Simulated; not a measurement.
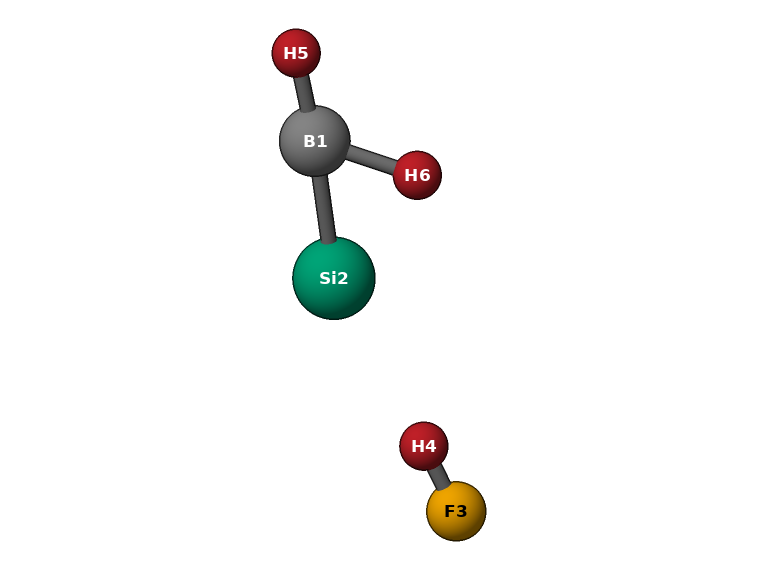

The questions are on Mulliken charges. Charge 0, doublet. Computed geometry: PBE0-D4/def2-TZVP optimisation. No frequency run is at hand to confirm it as a minimum. Level of theory: UKS PBE0-D4/def2-TZVP.

Question: Which atom carries the highest charge (most positive or least negative)?

Answer: H4 (0.39 e).

Question: And the lowest?

Answer: F3 (−0.42 e).

Give the Mulliken charges atom by atom.

| atom | value (e) |
| --- | --- |
| B1 | −0.05 |
| Si2 | −0.10 |
| F3 | −0.42 |
| H4 | 0.39 |
| H5 | 0.08 |
| H6 | 0.09 |

Mulliken values depend strongly on the basis set and can even reverse the polarity of a bond.

Timing: the PBE0-D4/def2-TZVP run behind this (6 atoms in its input) took 85 s of wall time on 2 threads of Arm Neoverse V1. The host was shared with other jobs. The program was a development build.
